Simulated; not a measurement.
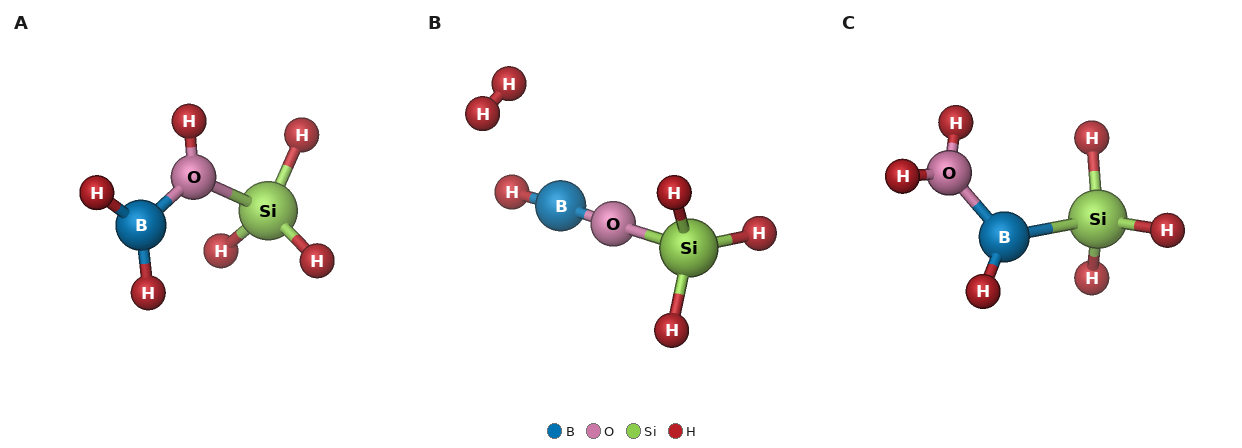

3 stationary structures of one formula. State: charge +1, singlet. Geometries: PBE0-D4/def2-TZVP. Electronic energies: RHF-CCSD(T) (frozen core)/def2-TZVPP, without zero-point energy. No frequency run is at hand to confirm each as a minimum. Each is one conformer, not always the lowest.

Rank them by energy, lowest first.

A is lowest; B lies 8.1 kcal/mol above it, C lies 31.4 kcal/mol above it.

Run times: 3 timed runs behind this (CCSD(T)/def2-TZVPP; inputs of 9 atoms) took 24 s of wall time each, on 2 threads of Arm Neoverse V2. The hosts were shared, and the program was a development build.
